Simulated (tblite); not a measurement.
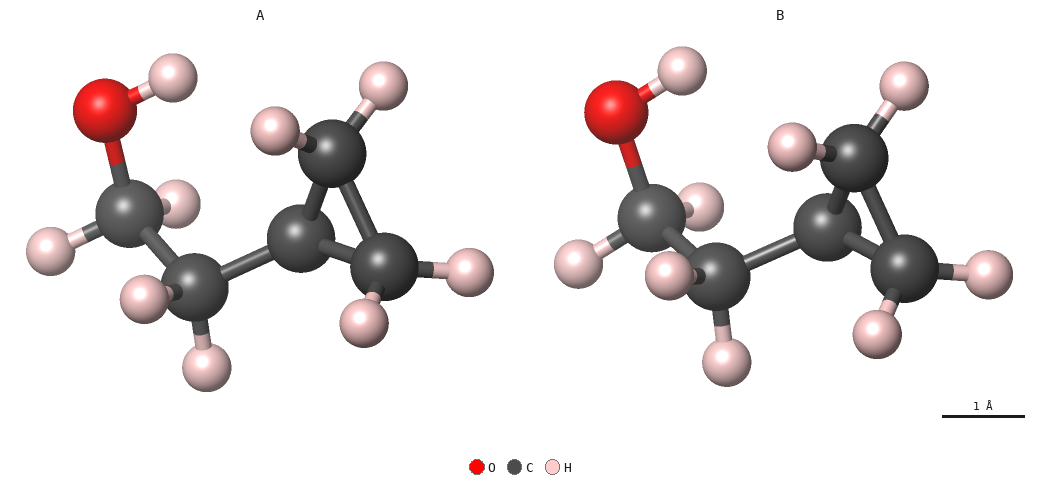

Two geometries of C$_{5}$H$_{9}$O (multiplicity 2), drawn at one scale. One is the start of a relaxation, the other its converged end. The picture is a ball-and-stick view, seen from a free direction.

Theory: GFN2-xTB geometry optimisation, gas phase (tblite). 

Which of the two is the end point?

Answer. Structure A is the relaxed one. After 86 geometry steps the energy has fallen by 22.5 kJ/mol. The largest move after the best rigid fit is that of an H atom, 0.32 Å. Largest moves by element: H 0.32 Å, C 0.18 Å, O 0.16 Å. Among the contacts that change: C–O 1.435 → 1.404 Å, C–C 1.491 → 1.522 Å, C–C 1.496 → 1.475 Å, C–C 1.443 → 1.464 Å. Bond angles that change, for instance: C–C–C 122.4° → 133.2°, C–C–C 122.3° → 132.5°, C–C–H 115.2° → 119.2°. The run took 0.94 s on 1 thread of Intel(R) Xeon(R) Processor @ 2.50GHz, with other jobs on the host.
